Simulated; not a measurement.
# BiBr₃ bilayer: electron bands in an electric field

BiBr₃ bilayer, with a = 7.158 Å in the plane. A PBE calculation by the program (a plane-wave cutoff of 420 eV and 12 × 12 × 1 k-points). The field stands at right angles to the layer. Each panel has its zero at its own valence-band top.

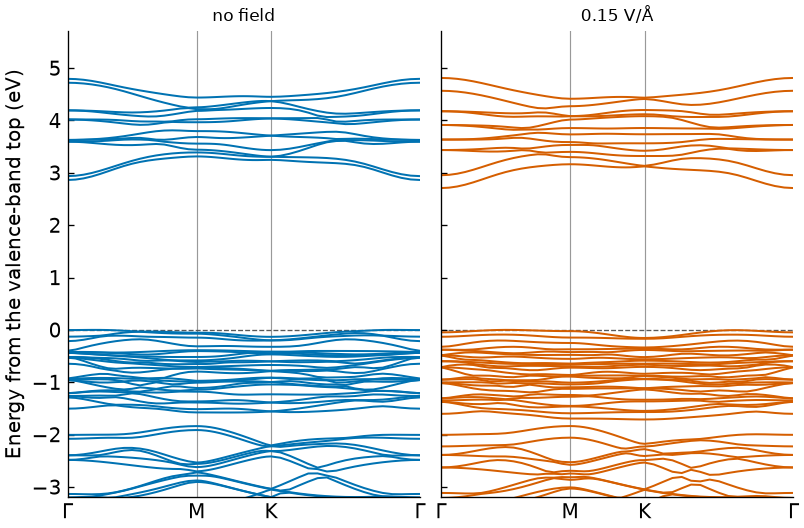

```
   field  gap on the path (eV)  smallest vertical gap (eV)                                     valence top  conduction bottom
no field                  2.86                        2.87  between Γ and K (about 19 % of the way from Γ)                  Γ
0.15 V/Å                  2.71                        2.76  between Γ and M (about 50 % of the way from Γ)                  Γ
```

The gap on this path is largest with no field, 2.86 eV, and smallest with 0.15 V/Å, 2.71 eV. PBE as a rule gives too small a gap, so the measured one is probably larger. Spin–orbit coupling is left out.

Wall times of the underlying runs (PBE-D3(BJ), BiBr3, 16 atoms, k-mesh 12×12×1, cutoff 420 eV), all on 4 threads of Arm Neoverse V1, shared host:

| run | wall time |
| --- | --- |
| SCF, bands and DOS | 4.3 min |
| SCF and bands | 4 min |
